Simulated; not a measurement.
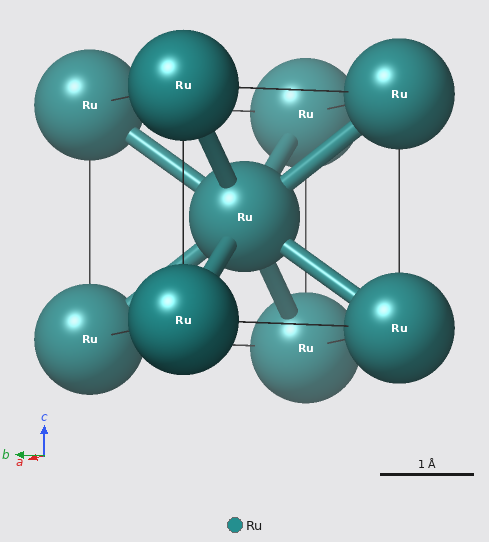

Fig. 1: The structure (ball-and-stick view of the cell 2 times as large as that of the calculation, set on its symmetry axes, seen at an oblique angle). An atom can appear more than once, as a periodic image.

Ru: single-point calculation

- system: Ru (1 atom in the cell)
- method: DFT, PBEsol, PAW with the program's default frozen-core files, scalar-relativistic, no spin polarisation

Its volume is 0.59 times that of the source entry. It belongs to a series of runs on one base structure; here: volume scaled by 0.595, to set the pressure.

### Input
```yaml
crystal:
  lattice:
    - [-1.2698650468, 1.2698650468, 1.2698650468]
    - [1.2698650468, -1.2698650468, 1.2698650468]
    - [1.2698650468, 1.2698650468, -1.2698650468]
  atoms:
    - { symbol: Ru, position: [0.0, 0.0, 0.0] }
kpoints:
  mp_grid: { grid: [21, 21, 21] }
scf:
  occupations: { method: fermi_dirac, width: 0.1 }
hamiltonian:
  xc: pbesol
  pseudopotentials: { kind: paw }
output:
  forces: true
  stress: true
  eigenvalues: true
```

Launched with:
```bash
dft run input.yaml --threads 1 --pin off --max-ram 3584MiB --backend cpu --events-out ev --progress --plain --runs-dir out
```

### Log
```
Engine: dft, aarch64-unknown-linux-gnu
Pseudopotentials: kind: paw
Pseudopotential: Ru, paw, valence charge 16, recommended cutoff 420 eV (normal), Ru.paw
Functional definition: PBEsol
  exchange = pbesol_x
  correlation = pbesol_c
Crystal: 1 atoms, lattice volume = 8.191 Å³
Basis set: ecut = 420 eV, 177 PW (Γ), exchange–correlation on 30×30×30 points (8 copies of the dense FFT grid, shifted against one another)
Bands: 12, of which v1, the nominal top of the filled ones, is band 8 counted from 1 (7 counted from 0)
Symmetry: 48 space group operations
Space group: Im-3m (ITA 229), of the structure as read, at distance tolerance 2.0e-5 Å
k-points: 286 of 9261
Non-local potential: Ru, projectors of the file, l = 0: 3, l = 1: 2, l = 2: 2, l = 3: 1
PAW form: soft (Blöchl's): semilocal exchange-correlation on the pseudo side does not see the compensation charge
PAW frozen core: Ru, regenerated for the run's functional, and the local potential with it (the file was generated under x = pbe(κ = 0.804, μ = 0.2195149727645171), c = pbe(β = 0.06672455060314922))
PAW one-centre angular grid: Ru, 590 points (default); XC on 64 Gauss nodes
Initial density: superposition of atomic densities (neutral atoms: chi_scale 0, normalization atom), corrected by the library's trained network
Initial wavefunctions: pseudopotential atomic-orbital guess
Functional: x = pbesol(κ = 0.804, μ = 0.12345679012345678), c = pbesol(β = 0.046)
SCF iter   1: F=—  HF=-5810.193906 eV  |F-HF|=—  |Δ(HF+E_count)|=         —  Δρ=5.00e-2  dr2=4.25e-2  ethr=1.77e-3  ⟨swp⟩=5.0  Hψ=20028  notcnv=0
preconditioner: auto → none  [metal: Δε(μ)=0.003 eV  Ē_g=34.161 eV  σ=0.100 eV  W_gap=0.01  n_scr=0 (ndim 8)  ℏωp=48.5 eV  f_vac=0.000  D(μ)=0.92/eV (n_scr^D=12)]
SCF iter   2: F=—  HF=-5810.166209 eV  |F-HF|=—  |Δ(HF+E_count)|=   2.77e-2  Δρ=2.26e-2  dr2=7.57e-3  ethr=2.65e-4  ⟨swp⟩=2.0  Hψ=7348  notcnv=0
SCF iter   3: F=—  HF=-5810.163717 eV  |F-HF|=—  |Δ(HF+E_count)|=   2.49e-3  Δρ=2.45e-3  dr2=1.42e-4  ethr=4.73e-5  ⟨swp⟩=2.0  Hψ=3713  notcnv=0
SCF iter   4: F=—  HF=-5810.163756 eV  |F-HF|=—  |Δ(HF+E_count)|=   3.93e-5  Δρ=4.87e-4  dr2=3.93e-6  ethr=8.90e-7  ⟨swp⟩=2.0  Hψ=5738  notcnv=0
SCF iter   5: F=—  HF=-5810.163767 eV  |F-HF|=—  |Δ(HF+E_count)|=   1.13e-5  Δρ=4.54e-5  dr2=3.71e-8  ethr=2.46e-8  ⟨swp⟩=2.9  Hψ=5662  notcnv=0
SCF iter   6: F=-5810.163767 eV  HF=-5810.163767 eV  |F-HF|=2.13e-10  |Δ(HF+E_count)|=   3.13e-8  Δρ=2.64e-6  dr2=1.70e-10  ethr=2.32e-10  ⟨swp⟩=2.8  Hψ=13686  notcnv=0
SCF 1 converged in 6 iterations: F = -5810.163767 eV  dr2 = 1.70e-10
  greatest PAW one-centre occupation: 1.003 electrons in one spin orbital (limit 2), on the Ru atom at site 0 (counted from 0), in its partial waves of l = 1
```

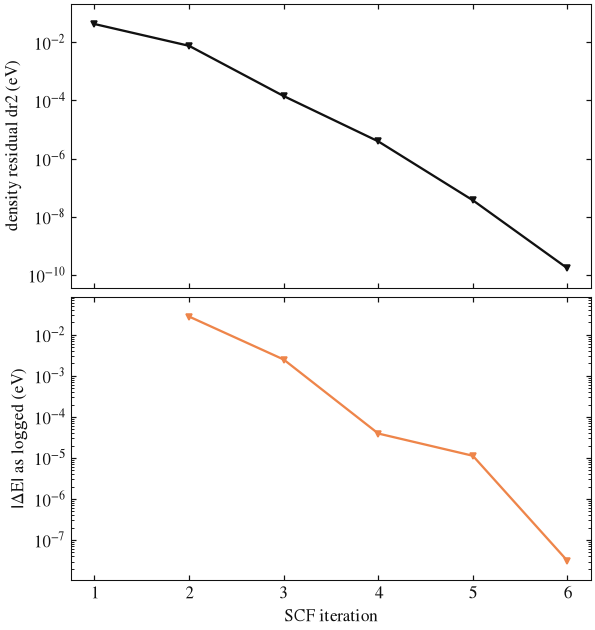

Fig. 2: Convergence of the self-consistent field: density residual dr2 and size of the energy change against the SCF iteration. The residual falls at every step.

```
SCF converged after 6 iterations
Free energy (F): -5810.163767 eV
Harris-Foulkes:  -5810.163767 eV  (|F-HF|=2.13e-10)
Internal energy: -5810.134484 eV  (E = F + TS)
E sigma→0 (E₀):  -5810.149125 eV
Entropy (-TS):   -0.029284 eV (-29.284 meV/atom)
Fermi energy:    42.108424 eV
--- Per-component energies (eV) ---
  E_band       = 210.069785
  E_kinetic    = 551.752278
  E_local      = -730.128098  (includes V_loc(G=0)·N_el)
  E_nonlocal   = 357.066862
  E_hartree    = 256.897569
  E_xc         = -199.628792
  E_vxc        = -252.178233  (∫ρ·V_xc dr)
  E_paw        = -3405.251867  (= ΣΔE_a)
  E_vpaw       = -230.237973  (= ΣTr[D̂ρ^β])
  E_aug_tail   = -0.000141  (compensation charges beyond the density's cutoff)
  E_ewald      = -2641.095590
  E_core_change = 0.253296  (= ΣΔE_core)
  E_smearing   = -0.029284  (= −TS)
  E_closure    = -0.000000  (closes the sum)
  Σ components = -5810.163767   (vs F -5810.163767, Δ=0.00e0)
--- Forces (eV/Å), atoms counted from 1 ---
  atom   1  Ru    -0.00000000    -0.00000000    -0.00000000
  max |Σ_I F_I| component: 1.23e-32 eV/Å
--- Stress (GPa, compression-positive) ---
      524.445563      -0.000000      -0.000000
       -0.000000     524.445563       0.000000
        0.000000      -0.000000     524.445563
  P = ⅓ Tr σ = 524.4456 GPa (5244.456 kbar)
--- Band table (eV; the first three rows and the last of 286) ---
  k-point 0: bands = ["-33.3251", "-0.3679", "-0.3679", "-0.3679", "31.6592", "36.1983", "36.1983", "36.1983", "41.5684", "41.5684", "57.8998", "57.8998"]
  k-point 1: bands = ["-33.2974", "-0.4917", "-0.4046", "-0.3699", "31.8444", "36.0874", "36.1915", "36.3804", "41.3772", "41.5662", "58.0611", "58.1982"]
  k-point 2: bands = ["-33.2162", "-0.8471", "-0.5106", "-0.3761", "32.3407", "35.7759", "36.1808", "36.9198", "40.9399", "41.5675", "58.5003", "59.0477"]
  k-point 285: bands = ["-31.0769", "-3.6390", "-3.6149", "-3.6149", "28.8061", "28.8668", "46.0098", "46.0098", "46.1664", "55.5190", "56.0192", "56.0193"]
```

### Key numbers

```json
{"quantity": "outcome", "value": "converged"}
{"quantity": "space group (tolerance 0.01 Å)", "value": "Im-3m (229)"}
{"quantity": "electrons treated", "value": "16"}
{"quantity": "free energy", "value": "−5810.1638 eV"}
{"quantity": "Fermi energy", "value": "42.108 eV"}
{"quantity": "pressure", "value": "524.45 GPa"}
{"quantity": "largest force (length of the vector)", "value": "under 0.001 eV/Å"}
{"quantity": "hardware", "value": "1 thread of Arm Neoverse V2, 24 GiB of memory available, shared host"}
{"quantity": "wall time", "value": "1.9 s"}
{"quantity": "peak memory", "value": "0.28 GiB"}
```

The cell is under a pressure of 524 GPa at this level, so it is not at its equilibrium volume.
